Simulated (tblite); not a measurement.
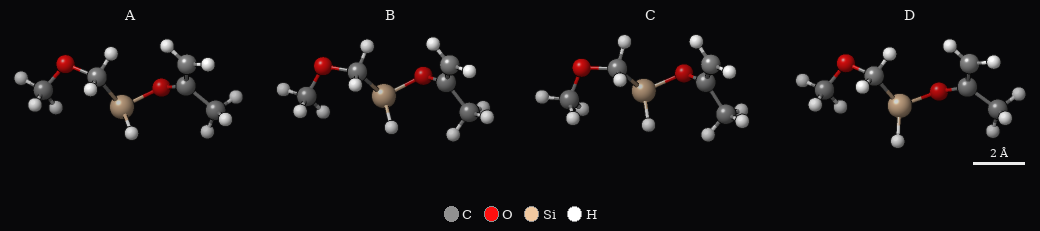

4 geometries from one relaxation of C5H11O2Si (charge −1), in shuffled order. A ball-and-stick model, seen from a free direction.

All numbers below come from GFN2-xTB geometry optimisation, gas phase in tblite 0.8.0. 

**Order the frames from highest to lowest energy.**

D, A, B, C. They are steps 0, 43, 86, 171, at +25.3 kcal/mol, +1.99 kcal/mol, +0.56 kcal/mol relative to the last. The atom that moves furthest after the best rigid fit is an H atom (1.12 Å). By element the largest moves are H 1.12 Å, Si 0.92 Å, O 0.74 Å, C 0.51 Å. Near-neighbour distances that change, for instance: C–Si 1.838 → 1.933 Å, H–Si 1.457 → 1.526 Å, C–O 1.374 → 1.320 Å, O–Si 1.702 → 1.739 Å. Bond angles that change, for instance: C–Si–H 115.1° → 97.6°, O–Si–H 116.1° → 100.0°, O–Si–C 115.7° → 102.2°. Among other motions, groups turn about C–C by about 45°, C–O by about 35°. The energy falls by 25.3 kcal/mol in 171 geometry steps.

Timing: the GFN2-xTB geometry optimisation behind this (19 atoms in its input) took 1.4 s (wall time) on one thread of AMD EPYC 7R43, with a peak memory of 0.18 GiB. The host was shared, so the time is rough.
